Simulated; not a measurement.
# How the atoms sit in NaClO₄

NaClO₄ in the cubic space group F4̄3m, with a = 7.313 Å. The picture shows the structure after relaxing cell and atoms with PBEsol.

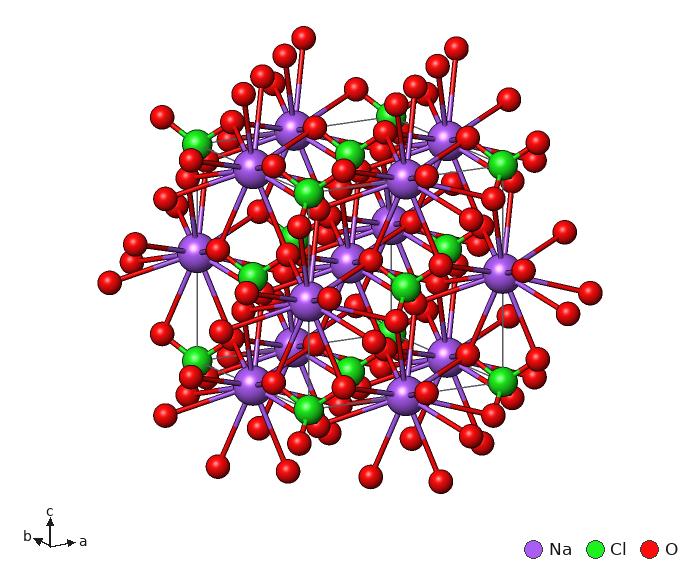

Thin lines mark the conventional cell. Atoms beyond the cell are drawn where they complete the neighbours of those inside.

Around each Na lie twelve O, 3.06 Å away. Around each Cl lie four O, at the corners of a regular tetrahedron, 1.45 Å away. No two ClO₄ tetrahedra have an atom in common. Each O is bound to one Cl and three Na. Taken together, the bonds run through the whole crystal in three dimensions.

The conventional cell holds 4 formula units in 391.1 Å³, which makes a density of 2.08 g/cm³. This arrangement was built for the calculation; it isn't taken from a measured crystal.

Run time: 4.5 s on 8 threads of AMD EPYC 9R45 (Zen 5), shared host (cell relaxation, PBEsol, NaClO4, 6 atoms, k-mesh 6×6×6, cutoff 1197.3 eV).
